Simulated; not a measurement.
# TaBe: candidate structures, part 3 of 4

Aim: relax 2 candidate structures of TaBe by the same steps and rank them by energy.

DFT PBE, scalar-relativistic, plane waves, PAW. The steps go on from the part before.

## (7) Rough relaxation on the coarse mesh (candidate B)

Contents of input.yaml:

```yaml
crystal:
  lattice:
    - [0.0, 2.3840227859, 2.3840227859]
    - [2.3840227859, 0.0, 2.3840227859]
    - [2.3840227859, 2.3840227859, 0.0]
  atoms:
    - { symbol: Ta, position: [0.0, 0.0, 0.0] }
    - { symbol: Be, position: [0.75, 0.75, 0.75] }
basis:
  ecutwfc: 420
kpoints:
  mp_grid: { grid: [6, 6, 6] }
hamiltonian:
  xc: pbe
scf:
  occupations: { method: gaussian, width: 0.1 }
  lower_state_search: "off"
output:
  forces: true
  stress: true
  eigenvalues: true
relax:
  adjacent_minimum: "off"
  f_tol: 0.04
  max_steps: 70
  cell: { stress_tol: 0.4 }
```

Command:

```
$ dft run input.yaml --threads 1 --pin off --max-ram 2560MiB --backend cpu --events-out ev --progress --plain --runs-dir out
```

Standard output:

```text
Warning: RAYON_NUM_THREADS=1 ignored (pool sized by the plan → 1); use --threads N
[... 9 set-up lines as earlier in the session ...]
Crystal: 2 atoms, lattice volume = 27.099 Å³
Basis set: ecut = 420 eV, 531 PW (Γ), exchange–correlation on 48×48×48 points (8 copies of the dense FFT grid, shifted against one another)
Bands: 12, of which v1, the nominal top of the filled ones, is band 8 counted from 1 (7 counted from 0)
Symmetry: 24 space group operations
Space group: F-43m (ITA 216), of the structure as read, at distance tolerance 3.0e-5 Å
k-points: 16 of 216 (time reversal used)
[... 8 set-up lines as earlier in the session ...]
SCF iter   1: F=—  HF=-10020.559272 eV  |F-HF|=—  |Δ(HF+E_count)|=         —  Δρ=9.66e-3  dr2=1.35e-2  ethr=1.77e-3  ⟨swp⟩=5.3  Hψ=1191  notcnv=0
preconditioner: auto → none  [insulator: Δε(μ)=0.192 eV  Ē_g=6.903 eV  σ=0.100 eV  W_gap=0.82  n_scr=8 (ndim 8)  ℏωp=18.9 eV  f_vac=0.000  D(μ)=0.35/eV (n_scr^D=0)  ε∞_Penn≈8.5]
SCF iter   2: F=—  HF=-10020.558395 eV  |F-HF|=—  |Δ(HF+E_count)|=   8.78e-4  Δρ=4.52e-3  dr2=2.57e-3  ethr=9.02e-5  ⟨swp⟩=1.0  Hψ=320  notcnv=0
SCF iter   3: F=—  HF=-10020.558366 eV  |F-HF|=—  |Δ(HF+E_count)|=   2.84e-5  Δρ=6.53e-4  dr2=1.33e-4  ethr=1.71e-5  ⟨swp⟩=2.4  Hψ=238  notcnv=0
SCF iter   4: F=—  HF=-10020.558317 eV  |F-HF|=—  |Δ(HF+E_count)|=   4.90e-5  Δρ=1.62e-4  dr2=2.42e-6  ethr=8.87e-7  ⟨swp⟩=2.8  Hψ=289  notcnv=0
SCF iter   5: F=—  HF=-10020.558341 eV  |F-HF|=—  |Δ(HF+E_count)|=   2.34e-5  Δρ=3.31e-5  dr2=3.19e-7  ethr=1.61e-8  ⟨swp⟩=2.1  Hψ=249  notcnv=0
SCF iter   6: F=-10020.558341 eV  HF=-10020.558341 eV  |F-HF|=6.80e-9  |Δ(HF+E_count)|=   3.83e-8  Δρ=5.43e-6  dr2=9.24e-9  ethr=6.67e-10  ⟨swp⟩=6.2  Hψ=893  notcnv=0
SCF 1 converged in 6 iterations: F = -10020.558341 eV  dr2 = 9.24e-9
relax step   1: F+E_penalty+E_count = -10020.55834058 eV  Δ(F+E_penalty+E_count) = +0.000e0 eV  max|allowed force component| = 2.452e-16 eV/Å  Δτ_max = 0.0000 Å  P = +41.547 GPa  Ω = 27.099 Å³  (6 SCF iters, dr2 threshold 1.00e-7 eV, accepted)
Crystal: 2 atoms, lattice volume = 31.259 Å³
Basis set: ecut = 420 eV, 609 PW (Γ), exchange–correlation on 48×48×48 points (8 copies of the dense FFT grid, shifted against one another)
[... 2 set-up lines as earlier in the session ...]
iter 1 solved again at ethr=2.93e-4 eV; its pass at ethr=3.10e-3 eV (dr2=4.39e-2 eV) is discarded
SCF iter   1: F=—  HF=-10021.273037 eV  |F-HF|=—  |Δ(HF+E_count)|=         —  Δρ=1.02e-2  dr2=4.56e-2  ethr=2.93e-4  ⟨swp⟩=1.0  Hψ=1377  notcnv=0
preconditioner: auto → none  [metal: Δε(μ)=0.091 eV  Ē_g=6.066 eV  σ=0.100 eV  W_gap=0.47  n_scr=8 (ndim 8)  ℏωp=17.6 eV  f_vac=0.000  D(μ)=0.70/eV (n_scr^D=0)]
SCF iter   2: F=—  HF=-10021.260349 eV  |F-HF|=—  |Δ(HF+E_count)|=   1.27e-2  Δρ=3.15e-3  dr2=2.76e-3  ethr=2.93e-4  ⟨swp⟩=2.0  Hψ=308  notcnv=0
SCF iter   3: F=—  HF=-10021.260304 eV  |F-HF|=—  |Δ(HF+E_count)|=   4.52e-5  Δρ=1.06e-3  dr2=2.21e-4  ethr=1.84e-5  ⟨swp⟩=2.0  Hψ=246  notcnv=0
SCF iter   4: F=—  HF=-10021.260358 eV  |F-HF|=—  |Δ(HF+E_count)|=   5.40e-5  Δρ=3.31e-4  dr2=1.74e-5  ethr=1.48e-6  ⟨swp⟩=2.6  Hψ=273  notcnv=0
SCF iter   5: F=—  HF=-10021.260370 eV  |F-HF|=—  |Δ(HF+E_count)|=   1.23e-5  Δρ=2.08e-5  dr2=9.54e-8  ethr=1.33e-9  ⟨swp⟩=4.6  Hψ=987  notcnv=0
SCF iter   6: F=-10021.260370 eV  HF=-10021.260370 eV  |F-HF|=1.91e-10  |Δ(HF+E_count)|=   1.33e-8  Δρ=1.93e-6  dr2=7.13e-10  ethr=6.36e-10  ⟨swp⟩=2.6  Hψ=628  notcnv=0
SCF 2 converged in 6 iterations: F = -10021.260370 eV  dr2 = 7.13e-10
relax step   2: F+E_penalty+E_count = -10021.26037031 eV  Δ(F+E_penalty+E_count) = -7.020e-1 eV  max|allowed force component| = 5.320e-17 eV/Å  Δτ_max = 0.0000 Å  P = +15.320 GPa  Ω = 31.259 Å³  energy of the carried Pulay correction = -1.177e-3 eV  (6 SCF iters, dr2 threshold 2.00e-7 eV, accepted)
Crystal: 2 atoms, lattice volume = 34.329 Å³
Basis set: ecut = 420 eV, 645 PW (Γ), exchange–correlation on 48×48×48 points (8 copies of the dense FFT grid, shifted against one another)
iter 1 solved again at ethr=1.35e-4 eV; its pass at ethr=3.10e-3 eV (dr2=2.03e-2 eV) is discarded
SCF iter   1: F=—  HF=-10021.442116 eV  |F-HF|=—  |Δ(HF+E_count)|=         —  Δρ=6.28e-3  dr2=2.05e-2  ethr=1.35e-4  ⟨swp⟩=1.0  Hψ=1432  notcnv=0
preconditioner: auto → none  [insulator: Δε(μ)=0.225 eV  Ē_g=5.557 eV  σ=0.100 eV  W_gap=0.58  n_scr=8 (ndim 8)  ℏωp=16.8 eV  f_vac=0.000  D(μ)=0.81/eV (n_scr^D=0)  ε∞_Penn≈10.1]
SCF iter   2: F=—  HF=-10021.436247 eV  |F-HF|=—  |Δ(HF+E_count)|=   5.87e-3  Δρ=1.94e-3  dr2=1.24e-3  ethr=1.35e-4  ⟨swp⟩=2.0  Hψ=246  notcnv=0
SCF iter   3: F=—  HF=-10021.436140 eV  |F-HF|=—  |Δ(HF+E_count)|=   1.07e-4  Δρ=7.32e-4  dr2=1.33e-4  ethr=8.28e-6  ⟨swp⟩=2.2  Hψ=260  notcnv=0
SCF iter   4: F=—  HF=-10021.436131 eV  |F-HF|=—  |Δ(HF+E_count)|=   8.65e-6  Δρ=2.37e-4  dr2=9.63e-6  ethr=8.85e-7  ⟨swp⟩=2.2  Hψ=251  notcnv=0
SCF iter   5: F=-10021.436137 eV  HF=-10021.436137 eV  |F-HF|=4.72e-9  |Δ(HF+E_count)|=   5.79e-6  Δρ=1.15e-5  dr2=2.68e-8  ethr=1.33e-9  ⟨swp⟩=4.6  Hψ=978  notcnv=0
SCF 3 converged in 5 iterations: F = -10021.436137 eV  dr2 = 2.68e-8
relax step   3: F+E_penalty+E_count = -10021.43613681 eV  Δ(F+E_penalty+E_count) = -1.758e-1 eV  max|allowed force component| = 1.145e-16 eV/Å  Δτ_max = 0.0000 Å  P = +3.915 GPa  Ω = 34.329 Å³  energy of the carried Pulay correction = -1.945e-3 eV  (5 SCF iters, dr2 threshold 2.00e-7 eV, accepted)
Crystal: 2 atoms, lattice volume = 35.999 Å³
Basis set: ecut = 420 eV, 725 PW (Γ), exchange–correlation on 48×48×48 points (8 copies of the dense FFT grid, shifted against one another)
iter 1 solved again at ethr=3.66e-5 eV; its pass at ethr=3.10e-3 eV (dr2=5.48e-3 eV) is discarded
SCF iter   1: F=—  HF=-10021.454212 eV  |F-HF|=—  |Δ(HF+E_count)|=         —  Δρ=3.16e-3  dr2=5.70e-3  ethr=3.66e-5  ⟨swp⟩=1.0  Hψ=1308  notcnv=0
preconditioner: auto → none  [metal: Δε(μ)=0.140 eV  Ē_g=5.335 eV  σ=0.100 eV  W_gap=0.49  n_scr=8 (ndim 8)  ℏωp=16.4 eV  f_vac=0.000  D(μ)=0.80/eV (n_scr^D=0)]
SCF iter   2: F=—  HF=-10021.452575 eV  |F-HF|=—  |Δ(HF+E_count)|=   1.64e-3  Δρ=1.00e-3  dr2=3.54e-4  ethr=3.66e-5  ⟨swp⟩=2.0  Hψ=246  notcnv=0
SCF iter   3: F=—  HF=-10021.452531 eV  |F-HF|=—  |Δ(HF+E_count)|=   4.37e-5  Δρ=4.01e-4  dr2=4.10e-5  ethr=2.36e-6  ⟨swp⟩=2.1  Hψ=249  notcnv=0
SCF iter   4: F=—  HF=-10021.452497 eV  |F-HF|=—  |Δ(HF+E_count)|=   3.38e-5  Δρ=1.19e-4  dr2=2.71e-6  ethr=2.73e-7  ⟨swp⟩=2.1  Hψ=235  notcnv=0
SCF iter   5: F=-10021.452499 eV  HF=-10021.452499 eV  |F-HF|=2.32e-9  |Δ(HF+E_count)|=   1.41e-6  Δρ=5.66e-6  dr2=6.47e-9  ethr=1.33e-9  ⟨swp⟩=3.6  Hψ=792  notcnv=0
SCF 4 converged in 5 iterations: F = -10021.452499 eV  dr2 = 6.47e-9
relax step   4: F+E_penalty+E_count = -10021.45249874 eV  Δ(F+E_penalty+E_count) = -1.636e-2 eV  max|allowed force component| = 7.228e-17 eV/Å  Δτ_max = 0.0000 Å  P = -0.527 GPa  Ω = 35.999 Å³  energy of the carried Pulay correction = -2.332e-3 eV  (5 SCF iters, dr2 threshold 2.00e-7 eV, accepted)
Crystal: 2 atoms, lattice volume = 35.782 Å³
iter 1 solved again at ethr=5.80e-7 eV; its pass at ethr=3.10e-3 eV (dr2=8.70e-5 eV) is discarded
SCF iter   1: F=—  HF=-10021.452979 eV  |F-HF|=—  |Δ(HF+E_count)|=         —  Δρ=4.00e-4  dr2=9.02e-5  ethr=5.80e-7  ⟨swp⟩=2.0  Hψ=1258  notcnv=0
preconditioner: auto → none  [insulator: Δε(μ)=0.160 eV  Ē_g=5.375 eV  σ=0.100 eV  W_gap=0.53  n_scr=8 (ndim 8)  ℏωp=16.4 eV  f_vac=0.000  D(μ)=0.84/eV (n_scr^D=0)  ε∞_Penn≈10.3]
SCF iter   2: F=—  HF=-10021.452912 eV  |F-HF|=—  |Δ(HF+E_count)|=   6.65e-5  Δρ=1.29e-4  dr2=5.98e-6  ethr=5.80e-7  ⟨swp⟩=2.0  Hψ=246  notcnv=0
SCF iter   3: F=—  HF=-10021.452911 eV  |F-HF|=—  |Δ(HF+E_count)|=   9.22e-7  Δρ=5.14e-5  dr2=6.85e-7  ethr=3.99e-8  ⟨swp⟩=2.3  Hψ=268  notcnv=0
SCF iter   4: F=-10021.452911 eV  HF=-10021.452911 eV  |F-HF|=1.76e-8  |Δ(HF+E_count)|=   9.45e-8  Δρ=1.48e-5  dr2=4.16e-8  ethr=1.33e-9  ⟨swp⟩=5.1  Hψ=841  notcnv=0
SCF 5 converged in 4 iterations: F = -10021.452911 eV  dr2 = 4.16e-8
relax step   5: F+E_penalty+E_count = -10021.45291140 eV  Δ(F+E_penalty+E_count) = -4.127e-4 eV  max|allowed force component| = 1.321e-16 eV/Å  Δτ_max = 0.0000 Å  P = -0.006 GPa  Ω = 35.782 Å³  energy of the carried Pulay correction = -2.282e-3 eV  (4 SCF iters, dr2 threshold 2.00e-7 eV, accepted)
Basis set: ecut = 420 eV, 725 PW (Γ), exchange–correlation on 50×50×50 points (8 copies of the dense FFT grid, shifted against one another)
[... 1 set-up line as earlier in the session ...]
iter 1 solved again at ethr=5.72e-7 eV; its pass at ethr=3.10e-3 eV (dr2=8.58e-5 eV) is discarded
SCF iter   1: F=—  HF=-10021.457981 eV  |F-HF|=—  |Δ(HF+E_count)|=         —  Δρ=7.41e-4  dr2=1.59e-5  ethr=5.72e-7  ⟨swp⟩=2.3  Hψ=1660  notcnv=0
preconditioner: auto → none  [insulator: Δε(μ)=0.157 eV  Ē_g=5.373 eV  σ=0.100 eV  W_gap=0.53  n_scr=8 (ndim 8)  ℏωp=16.4 eV  f_vac=0.000  D(μ)=0.83/eV (n_scr^D=0)  ε∞_Penn≈10.3]
SCF iter   2: F=—  HF=-10021.458258 eV  |F-HF|=—  |Δ(HF+E_count)|=   2.77e-4  Δρ=3.65e-4  dr2=3.39e-6  ethr=1.06e-7  ⟨swp⟩=1.9  Hψ=271  notcnv=0
SCF iter   3: F=—  HF=-10021.458341 eV  |F-HF|=—  |Δ(HF+E_count)|=   8.33e-5  Δρ=3.22e-5  dr2=3.83e-7  ethr=2.26e-8  ⟨swp⟩=2.7  Hψ=293  notcnv=0
SCF iter   4: F=—  HF=-10021.458340 eV  |F-HF|=—  |Δ(HF+E_count)|=   1.31e-6  Δρ=9.54e-6  dr2=5.97e-9  ethr=2.55e-9  ⟨swp⟩=2.1  Hψ=256  notcnv=0
SCF iter   5: F=-10021.458340 eV  HF=-10021.458340 eV  |F-HF|=3.07e-10  |Δ(HF+E_count)|=   4.43e-8  Δρ=1.09e-6  dr2=1.32e-10  ethr=8.53e-12  ⟨swp⟩=4.9  Hψ=668  notcnv=0
SCF 6 converged in 5 iterations: F = -10021.458340 eV  dr2 = 1.32e-10
relax step   6: F+E_penalty+E_count = -10021.45834013 eV  Δ(F+E_penalty+E_count) = -5.429e-3 eV  max|allowed force component| = 1.252e-16 eV/Å  Δτ_max = 0.0000 Å  P = +0.088 GPa  Ω = 35.782 Å³  stress off target by 8.85e-2 GPa  SCF on the basis re-selected at this cell (its energy is not comparable with the rows above)  (5 SCF iters)
basis re-selected at this cell: Δ(F+E_penalty+E_count) = -5.429e-3 eV, ΔP = +0.095 GPa vs the last step (what re-selecting the basis moved, of the pressure what is left beyond the Pulay correction that the steps carried, after the strain that the cell walked since its last selection, with what the two solves' SCF thresholds leave and, on support functions, any second-order correction that the steps lacked; it is no measure of the basis error at this ecutwfc). The dense FFT grid was sized anew with the basis: this SCF ran on 25×25×25 points, the steps before it on 24×24×24, so part of this shift can come from that change (see relax.cell in the input reference). This SCF's stress stands 8.85e-2 GPa from its target on what of the cell is left free (relax.cell.stress_tol is 4.00e-1 GPa) and its largest allowed force component is 1.25e-16 eV/Å (relax.f_tol is 4.00e-2 eV/Å): within both
SCF converged after 5 iterations
Free energy (F): -10021.458340 eV
Harris-Foulkes:  -10021.458340 eV  (|F-HF|=3.07e-10)
Internal energy: -10021.454195 eV  (E = F + TS)
E sigma→0 (E₀):  -10021.456267 eV
Entropy (-TS):   -0.004145 eV (-2.073 meV/atom)
Fermi energy:    9.623682 eV
--- Per-component energies (eV) ---
  E_band       = -208.387200
  E_kinetic    = 382.070633
  E_local      = -891.970896  (includes V_loc(G=0)·N_el)
  E_nonlocal   = 21.385970
  E_hartree    = 307.276925
  E_xc         = -234.890656
  E_vxc        = -220.342078  (∫ρ·V_xc dr)
  E_paw        = -8456.183983  (= ΣΔE_a)
  E_vpaw       = -114.084910  (= ΣTr[D̂ρ^β])
  E_aug_tail   = 0.000136  (compensation charges beyond the density's cutoff)
  E_ewald      = -1149.142324
  E_smearing   = -0.004145  (= −TS)
  E_closure    = 0.000000  (closes the sum)
  Σ components = -10021.458340   (vs F -10021.458340, Δ=0.00e0)
--- Forces (eV/Å), atoms counted from 1 ---
  atom   1  Ta     0.00000000     0.00000000     0.00000000
  atom   2  Be     0.00000000     0.00000000     0.00000000
  max |Σ_I F_I| component: 3.05e-16 eV/Å
--- Stress (GPa, compression-positive) ---
        0.088462      -0.000000      -0.000000
       -0.000000       0.088462       0.000000
       -0.000000      -0.000000       0.088462
  P = ⅓ Tr σ = 0.0885 GPa (0.885 kbar)
--- Band table (eV; the first three rows and the last of 16) ---
  k-point 0: bands = ["-57.9711", "-24.4156", "-24.4156", "-24.4156", "2.9599", "8.5868", "8.5868", "8.5868", "11.5311", "11.5311", "19.3347", "20.0730"]
  k-point 1: bands = ["-57.9702", "-24.4436", "-24.4203", "-24.4203", "3.4768", "8.3984", "8.7995", "8.7995", "11.3974", "11.3974", "18.1617", "19.8018"]
  k-point 2: bands = ["-57.9684", "-24.4991", "-24.4297", "-24.4297", "4.7806", "8.1002", "9.0182", "9.0182", "11.7061", "11.7061", "14.6452", "18.5736"]
  k-point 15: bands = ["-57.9662", "-24.5049", "-24.4765", "-24.4626", "7.1609", "7.4228", "9.5057", "9.6162", "11.6355", "12.1745", "12.8472", "14.5085"]
--- Relaxed structure (5 steps of the walk, 5 accepted, 1 SCFs on fresh bases) ---
  F+E_penalty+E_count = -10021.45834013 eV   max|allowed force component| = 1.252e-16 eV/Å   (the final SCF, on the basis selected at the relaxed cell)
  cell:  # Å, volume = 35.7815 Å³
    - [3.6434621730561625e-33, 2.6154293117534917, 2.6154293117534917]
    - [2.6154293117534917, 3.719759045013767e-33, 2.6154293117534917]
    - [2.6154293117534917, 2.6154293117534917, 3.6433283629401894e-33]
  atoms:
    - { symbol: Ta, position: [1.0691058840368783e-49, 2.1542634640103865e-34, -6.732073325032461e-34] }
    - { symbol: Be, position: [0.75, 0.75, 0.75] }
```

It took 4.5 s on 1 thread of Arm Neoverse V2, shared host; peak memory 0.28 GiB.

The steps of the relaxation:

```csv
step,E - E(step 1) (eV/cell),largest force component (eV/Å),pressure (GPa),volume (Å³)
1,0.0000,0.0000,41.55,27.10
2,-0.7020,0.0000,15.32,31.26
3,-0.8778,0.0000,3.91,34.33
4,-0.8942,0.0000,-0.53,36.00
5,-0.8946,0.0000,-0.01,35.78
6,-0.9000,0.0000,0.09,35.78
```

Step 1 is the start. Step 6 repeats the geometry before it on a plane-wave basis chosen anew for that cell, so its energy need not be comparable with the rows above.

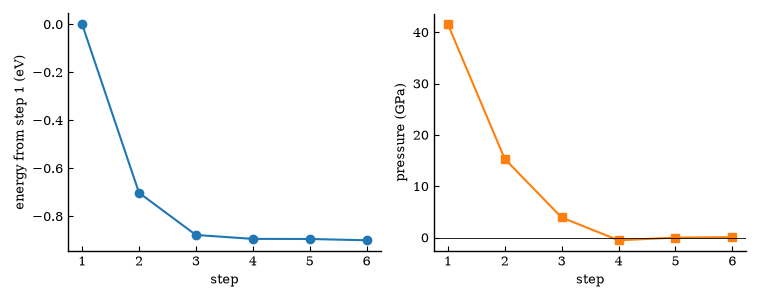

Energy and pressure along the relaxation.

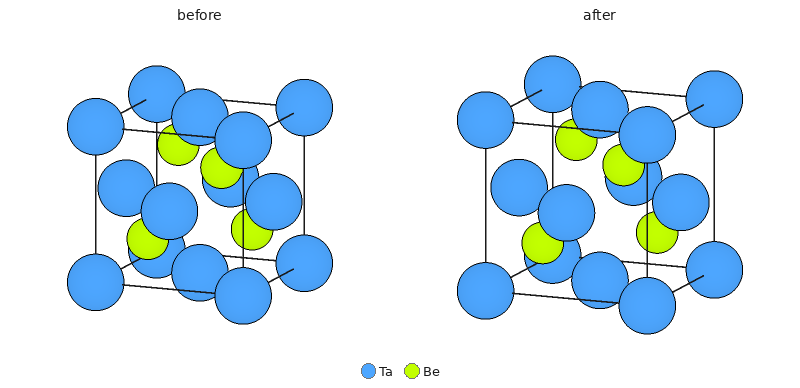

Before and after, at one scale.

Lengths and angles in the start's conventional setting:

|  | before | after | change |
| --- | --- | --- | --- |
| a (Å) | 4.768 | 5.231 | +9.7 % |
| b (Å) | 4.768 | 5.231 | +9.7 % |
| c (Å) | 4.768 | 5.231 | +9.7 % |
| volume (Å³/atom) | 13.55 | 17.89 | +32.0 % |
| shortest distance (Å) | 2.065 | 2.265 | +9.7 % |
| space group (0.01 Å) | F-43m | F-43m | same |

The run keeps the 24 symmetry operations of the start, so it could not have lowered the symmetry.

## (8) Relaxing cell and atoms (candidate B)

Contents of input.yaml:

```yaml
crystal:
  lattice:
    - [0.0, 2.6154293118, 2.6154293118]
    - [2.6154293118, 0.0, 2.6154293118]
    - [2.6154293118, 2.6154293118, 0.0]
  atoms:
    - { symbol: Ta, position: [0.0, 0.0, 0.0] }
    - { symbol: Be, position: [0.25, 0.25, 0.25] }
basis:
  ecutwfc: 420
kpoints:
  mp_grid: { grid: [18, 18, 18] }
hamiltonian:
  xc: pbe
scf:
  occupations: { method: gaussian, width: 0.1 }
output:
  forces: true
  stress: true
  eigenvalues: true
  write_density: true
  write_potential: true
  elf: true
  volumetric_format: npy
relax:
  adjacent_minimum: "off"
  f_tol: 0.01
  max_steps: 80
  cell: { stress_tol: 0.05 }
```

Command:

```
$ dft run input.yaml --threads 1 --pin off --max-ram 2560MiB --backend cpu --events-out ev --progress --plain --runs-dir out
```

Standard output (excerpt; [...] marks lines left out):

```text
Warning: RAYON_NUM_THREADS=1 ignored (pool sized by the plan → 1); use --threads N
[...]
[... 4 set-up lines as earlier in the session ...]
[...]
Crystal: 2 atoms, lattice volume = 35.782 Å³
[...]
  F+E_penalty+E_count = -10021.44740088 eV   max|allowed force component| = 1.144e-16 eV/Å   (the final SCF, on the basis selected at the relaxed cell)
  cell:  # Å, volume = 35.8478 Å³
    - [7.101674770848228e-34, 2.617043672889636, 2.617043672889636]
    - [2.617043672889636, 3.7673906968221763e-33, 2.617043672889636]
    - [2.617043672889636, 2.617043672889636, 3.464852982369001e-33]
  atoms:
    - { symbol: Ta, position: [-6.059731161221525e-34, 6.949514470970509e-34, 8.759763273563269e-34] }
    - { symbol: Be, position: [0.25, 0.25, 0.25] }
```

Run time: 28 s. Hardware: 1 thread of Arm Neoverse V2, shared host; peak memory 0.4 GiB.

Step by step:

| step | E - E(step 1) (eV/cell) | largest force component (eV/Å) | pressure (GPa) | volume (Å³) |
| --- | --- | --- | --- | --- |
| 1 | 0.0000 | 0.0000 | 0.15 | 35.78 |
| 2 | 0.0000 | 0.0000 | -0.01 | 35.85 |
| 3 | 0.0000 | 0.0000 | -0.01 | 35.85 |

Step 1 is the start. Step 3 repeats the geometry before it on a plane-wave basis chosen anew for that cell, so its energy need not be comparable with the rows above.

Lengths and angles in the start's conventional setting:

|  | before | after | change |
| --- | --- | --- | --- |
| a (Å) | 5.231 | 5.234 | +0.1 % |
| b (Å) | 5.231 | 5.234 | +0.1 % |
| c (Å) | 5.231 | 5.234 | +0.1 % |
| volume (Å³/atom) | 17.89 | 17.92 | +0.2 % |
| shortest distance (Å) | 2.265 | 2.266 | +0.1 % |
| space group (0.01 Å) | F-43m | F-43m | same |

The run keeps the 24 symmetry operations of the start, so it could not have lowered the symmetry.

Axes a, b and c in the maps are those of this run's conventional cell (a, b, c = 5.234, 5.234, 5.234 Å).

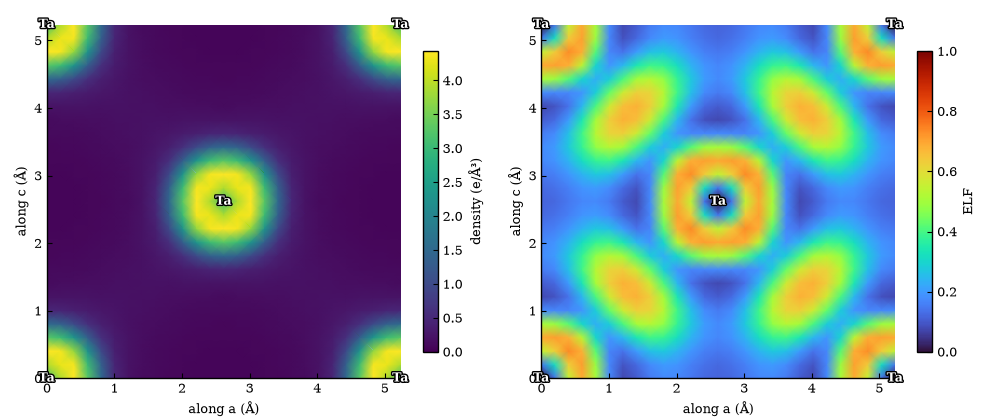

Density (left) and ELF (right) in a lattice plane of the grid's cell (edges 5.23 and 5.23 Å, at 0.000 of the third edge), which holds Ta. Only atoms in the plane are labelled. Both are smooth fields of the valence electrons: close to the nuclei they are not physical.

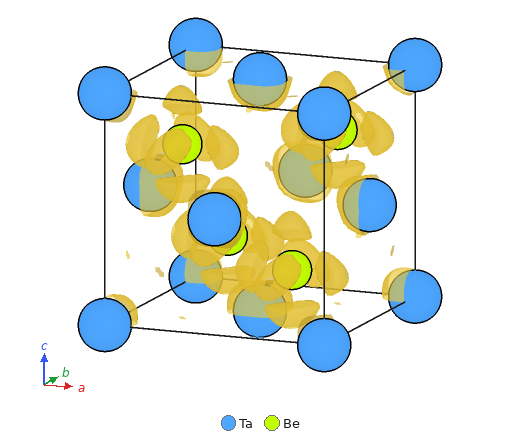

Surface of ELF = 0.68, drawn in one cell.

Outside the cores ELF peaks at 0.74 beside Be, off the lines to its neighbours, 1.1 Å from Be.

## (9) Variant: ecutrho_ratio 9

Contents of input.yaml:

```yaml
crystal:
  lattice:
    - [0.0, 2.6170436729, 2.6170436729]
    - [2.6170436729, 0.0, 2.6170436729]
    - [2.6170436729, 2.6170436729, 0.0]
  atoms:
    - { symbol: Ta, position: [0.0, 0.0, 0.0] }
    - { symbol: Be, position: [0.25, 0.25, 0.25] }
basis:
  ecutwfc: 420
  ecutrho_ratio: 9
kpoints:
  mp_grid: { grid: [18, 18, 18] }
hamiltonian:
  xc: pbe
scf:
  occupations: { method: gaussian, width: 0.1 }
output:
  forces: true
  eigenvalues: true
  stress: true
```

Command:

```
$ dft run input.yaml --threads 1 --pin off --max-ram 2560MiB --backend cpu --events-out ev --progress --plain --runs-dir out
```

Standard output (excerpt; [...] marks lines left out):

```text
Warning: RAYON_NUM_THREADS=1 ignored (pool sized by the plan → 1); use --threads N
[...]
[... 4 set-up lines as earlier in the session ...]
[...]
Crystal: 2 atoms, lattice volume = 35.848 Å³
[...]
  atom   1  Ta     0.00000000    -0.00000000     0.00000000
  atom   2  Be    -0.00000000     0.00000000    -0.00000000
[...]
--- Stress (GPa, compression-positive) ---
       -0.007257      -0.000000      -0.000000
        0.000000      -0.007257       0.000000
       -0.000000       0.000000      -0.007257
  P = ⅓ Tr σ = -0.0073 GPa (-0.073 kbar)
--- Band table (eV; the first three rows and the last of 195) ---
  k-point 0: bands = ["-57.9946", "-24.4392", "-24.4392", "-24.4392", "2.9439", "8.5689", "8.5689", "8.5689", "11.5062", "11.5062", "19.2997", "20.0422"]
[...]
```

Run time: 7.2 s. Hardware: 1 thread of Arm Neoverse V2, shared host; peak memory 0.42 GiB.

| run | ending | energy change | pressure (GPa) | gap (eV) | force (eV/Å) | cycles | time |
| --- | --- | --- | --- | --- | --- | --- | --- |
| step 8 | converged | 0 | 0.0 | 0.00 | 0.00 | - | 28 s |
| variant | converged | 0.0 meV/atom | 0.0 | 0.00 | 0.00 | 7 | 7.2 s |

Changing the numerical grids leaves the energy as it was (0.0 meV/atom).

[end of part 3 of 4]
